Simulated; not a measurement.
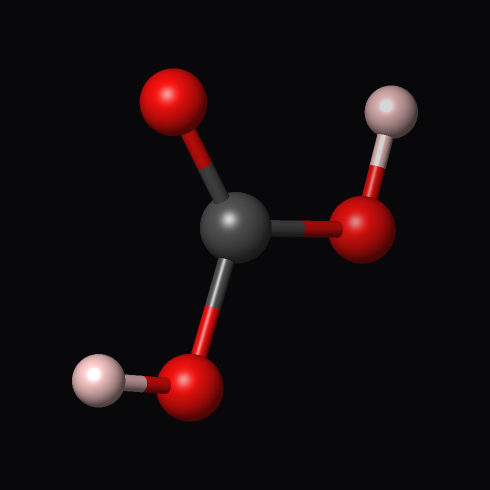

Colours: hydrogen pink, oxygen red, carbon dark grey.

What does the picture show?

Formula CH2O3. The point group is C2v. All atoms lie on one plane. Coordination: 2 O bent; 1 C trigonal planar.

The parts below concern this one geometry. Atoms keep their numbers from picture to picture. Computed geometry: PBE0-D4/def2-TZVP optimisation.

## Shape

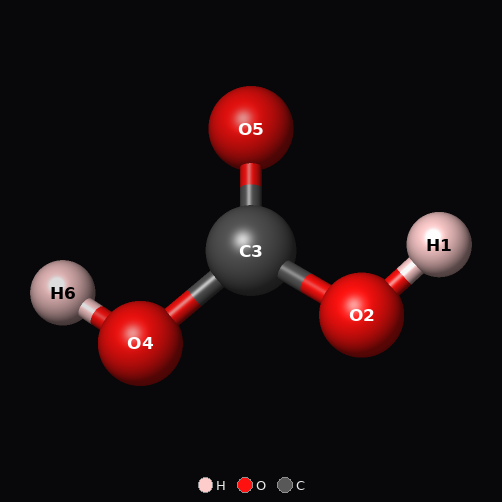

Atoms carry their numbers in the input.

List the bonds and their lengths.

```
 bond  length (Å)
H1–O2       0.965
O2–C3       1.331
C3–O4       1.331
C3–O5       1.200
O4–H6       0.965
```

## Thermal motion

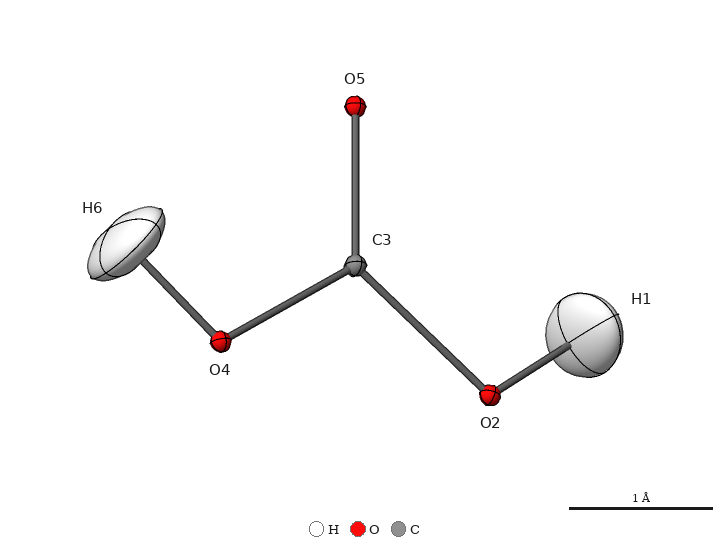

Displacement ellipsoids at the 50 % level, enlarged 1.5 times, from the internal vibrations of the free molecule (harmonic, no overall translation or rotation; no half-axis is drawn under 0.075 Å). Vibrations computed with RKS PBE0-D4/def2-TZVP. Temperature: 400 K.

> Which atom has the largest mean-square displacement?

H1, H6, with U_eq = 0.0185 Å².

> Does H1 move more along its bond or across it?

Across it: the root-mean-square amplitude is 0.070 Å along the bond and up to 0.185 Å across, since bending and torsion are softer than stretching.

Give the displacement parameters, one line for each set of equivalent atoms.

```json
{"atom": "H1, H6", "U_eq (Å²)": "0.0185", "rms amplitudes (Å)": "0.070, 0.128, 0.185"}
{"atom": "O2, O4", "U_eq (Å²)": "0.00069", "rms amplitudes (Å)": "0.017, 0.028, 0.032"}
{"atom": "C3", "U_eq (Å²)": "0.0011", "rms amplitudes (Å)": "0.030, 0.030, 0.040"}
{"atom": "O5", "U_eq (Å²)": "0.00063", "rms amplitudes (Å)": "0.012, 0.029, 0.030"}
```

## Charges

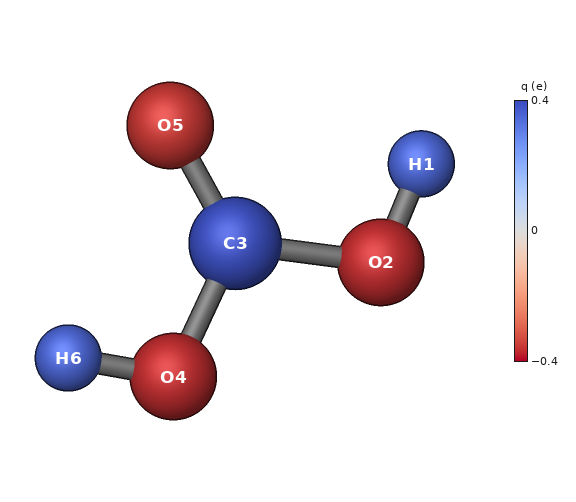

Atoms are coloured by their Mulliken charges. Properties computed with RKS PBE0-D4/def2-TZVP.

> Which atom carries the highest charge (most positive or least negative)?

C3 (0.39 e).

> And the lowest?

O2, O4 (−0.36 e).

Give the Mulliken charges atom by atom.

```
atom  value (e)
  H1       0.35
  O2      −0.36
  C3       0.39
  O4      −0.36
  O5      −0.35
  H6       0.35
```

## Electronic properties

Properties computed with RHF-CCSD(T), frozen core/def2-TZVPP.

> Give the T1 diagnostic at this level.

0.014.

Mulliken values depend strongly on the basis set and can even reverse the polarity of a bond.

Wall times with 6 atoms in the input: PBE0-D4/def2-TZVP relaxation, 5.5 s; CCSD(T)/def2-TZVPP, 10 s; PBE0-D4/def2-TZVP vibrational analysis, 19 s. They ran on 4 threads of Arm Neoverse V2. Launch command: `dft run in.yaml --threads 4 --pin off --events-out ev --progress --plain --max-ram 9574MiB`. Each time covers all that its run computed. The hosts were shared, so the times are rough. The program was a development build.
